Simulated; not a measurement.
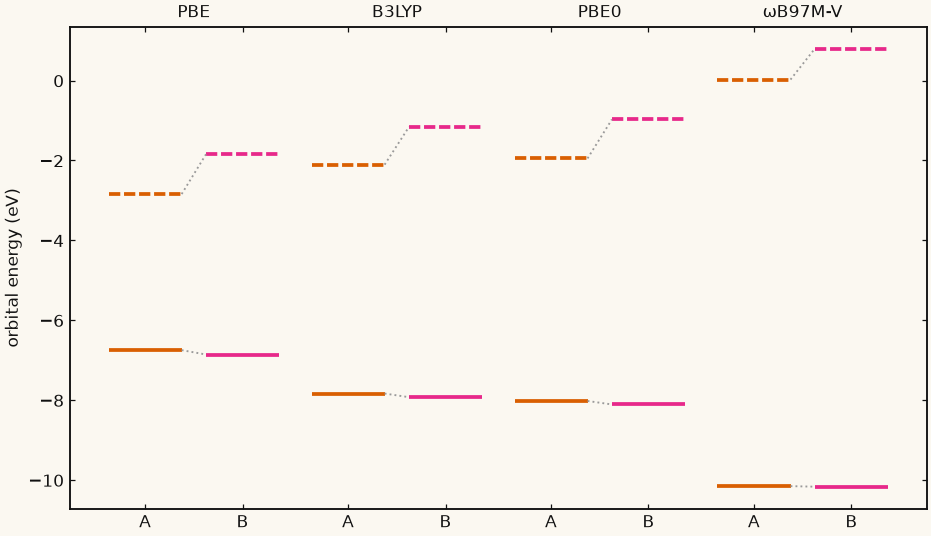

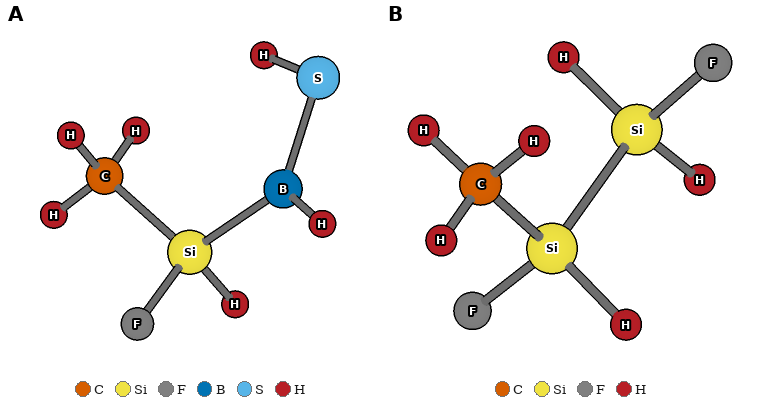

One change: A, CH₆BFSSi (SMILES C[Si@H](F)BS), becomes B, CH₆F₂Si₂ (SMILES C[Si@@H](F)[SiH2]F). BH₂S (bound through B) on Si is replaced by SiH₂F (bound through Si). HOMO (solid) and LUMO (dashed) computed in def2-TZVPP at PBE0-D4/def2-TZVP geometries, both minima by their frequencies, gas phase. Empty levels above zero depend strongly on the basis.

What does the change do to HOMO and LUMO?

Answer. PBE: the HOMO falls by 0.11 eV, the LUMO rises by 1.00 eV, and the separation goes from 3.91 to 5.01 eV. B3LYP: the HOMO falls by 0.09 eV, the LUMO rises by 0.95 eV, and the separation goes from 5.73 to 6.77 eV. PBE0: the HOMO falls by 0.09 eV, the LUMO rises by 0.98 eV, and the separation goes from 6.07 to 7.13 eV. ωB97M-V: the HOMO hardly moves, the LUMO rises by 0.77 eV, and the separation goes from 10.18 to 10.97 eV.

Do the functionals agree on the effect?

Answer. They agree on the direction for both levels; the HOMO shift lies between −0.11 and −0.01 eV and the LUMO shift between 0.77 and 1.00 eV, while the separations themselves differ by up to 6.3 eV between functionals.

Caveats: one conformer of each flexible molecule.
